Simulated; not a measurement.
Run report: CH5BN, single-point calculation

- system: CH5BN, multiplicity 2
- method: MP2/def2-SVP, UHF

The geometry was optimised with r2SCAN/def2-SVP.

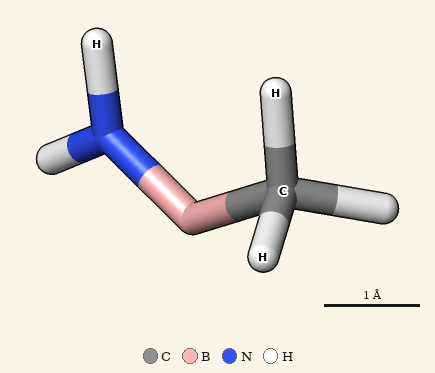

Figure 1. The structure as given in the input (stick view, seen at a tilt).

Input
```yaml
basis:
  gaussian: {orbitals: def2-SVP}
crystal:
  periodic: [false, false, false]
  atoms:
    - {symbol: C, position_ang: [-0.431667, 0.969705, -0.548150]}
    - {symbol: B, position_ang: [0.100606, -0.465131, -0.229098]}
    - {symbol: N, position_ang: [0.549750, -0.939757, 0.993653]}
    - {symbol: H, position_ang: [0.173545, 1.443047, -1.339462]}
    - {symbol: H, position_ang: [-0.432749, 1.645208, 0.329699]}
    - {symbol: H, position_ang: [-1.460348, 0.925717, -0.943579]}
    - {symbol: H, position_ang: [0.885294, -1.884276, 1.143195]}
    - {symbol: H, position_ang: [0.575569, -0.369913, 1.840342]}
magnetization: {spin_polarized: true, initial_magnetization: 1}
correlation: {method: mp2, frozen_orbitals: {B: 1, C: 1, H: 0, "N": 1}}
```

Run as:
```bash
dft run run.yaml --threads 1 --pin off --max-ram 3480MiB --events-out events.jsonl --progress --plain --runs-dir runs
```

Log
```
Functional definition: HF
  name "HF"
  exchange = exact_x
  correlation = 0
695 factors; integrals over basis functions are off by at most 1.0e-3 eV
mean field evaluation 1: about -3257.2970 eV, gradient 2.3e1 eV
mean field evaluation 2: about -3257.3630 eV, gradient 2.3e1 eV
mean field evaluation 4: about -3260.3029 eV, gradient 2.7e0 eV
mean field evaluation 8: about -3260.3967 eV, gradient 2.0e-1 eV
mean field -3260.39794383 eV, -119.8174144588 hartree, gradient 3.0e-6 eV, S^2 0.755924; 0 other end points of the search recorded, 0 dependent functions left out
3 core orbitals not correlated: weight in the atoms' cores, before any rotation towards them, 1.000 or more for the frozen orbitals, at most 0.000 for the correlated occupied ones
reference -3260.39794383 eV, -119.8174144588 hartree; 9, 8 occupied and 55, 56 virtual orbitals, 695 factors
second order -10.37877891 eV of doubles, -0.00000000 eV of singles
Total energy: -3270.77672274 eV, -120.1988275487 hartree
```

Key numbers

- outcome: converged
- total energy: −120.198828 hartree
- SCF energy: −119.817414 hartree
- MP2 energy: −120.198828 hartree
- correlation energy: −0.381413 hartree
- basis functions: 67
- ⟨S²⟩: 0.756
- SCF solution under orbital rotations: stable
- hardware: 1 thread of Arm Neoverse V2, 112 GiB of memory available, shared host
- peak memory: 0.1 GiB

The run behind this (8 atoms in its input) needed 0.5 s (wall time) on one thread of Arm Neoverse V2. The machine was shared, and the program was a development build.
